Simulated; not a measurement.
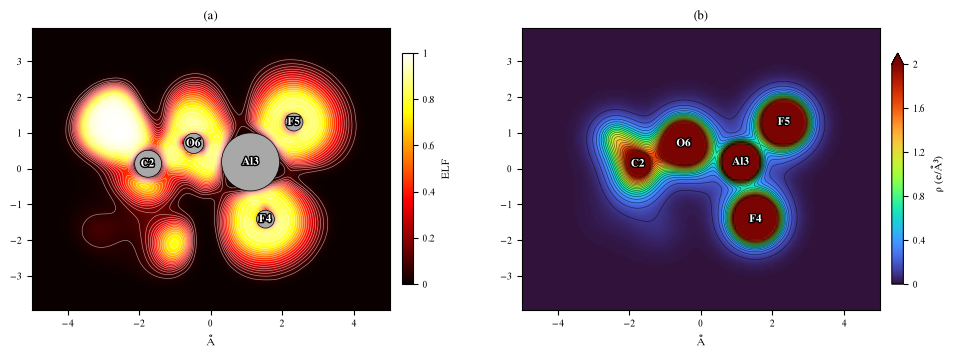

Figure. C$_{2}$H$_{5}$AlF$_{2}$O. (a) electron localisation function; (b) total electron density on the plane of atoms F5, Al3 and O6. Grey discs cover the atomic cores in the ELF map.

Geometry: PBE0-D4/def2-SVP.

Level of theory: isolated molecule in a Gaussian basis; Kohn-Sham density functional theory, functional PBE0.

```xyz
11

C     0.6343   -0.6610    1.0504
C     0.0226   -1.0384   -0.2830
Al   -0.7929    1.6338   -0.9307
F     0.5254    2.5484   -0.5318
F    -2.1335    2.4120   -1.4904
O    -0.8076   -0.0344   -0.7950
H     1.2747   -1.4688    1.4365
H    -0.1531   -0.4671    1.7963
H     1.2524    0.2466    0.9553
H    -0.5794   -1.9575   -0.1765
H     0.8227   -1.2705   -1.0106
```

Interpret the plot.

Atoms in the plane: C, Al, F and O. C–O (1.40 Å): ρ is about 2.1 e/Å³ halfway, with its minimum of 1.7 e/Å³ about 0.5 Å from C; the ELF peaks at about 0.90 between the atoms, as expected for a shared but strongly polarised pair. Al–F (1.65 Å): ρ is about 0.85 e/Å³ halfway; the ELF peaks at about 0.85 in the valence shell of F, 0.6 Å from its nucleus, and is about 0.30 at the midpoint. Al–O (1.67 Å): the density is about 0.87 e/Å³ at the midpoint; the ELF peaks at about 0.85 in the valence shell of O, 0.7 Å from its nucleus, and is about 0.30 at the midpoint. The ELF also peaks beside F4, F5 and O6, away from the bonds: lone-pair regions.

Timing: the run behind this (11 atoms in its input) took 6.9 s (wall time) on 2 threads of Intel Xeon Platinum 8259CL (Skylake/Cascade Lake). Launch command: `dft run input.yaml --threads 2 --pin off --max-ram 5220MiB --events-out events.jsonl --progress --plain --runs-dir runs`. The host was shared, so the time is rough. The program was a development build.
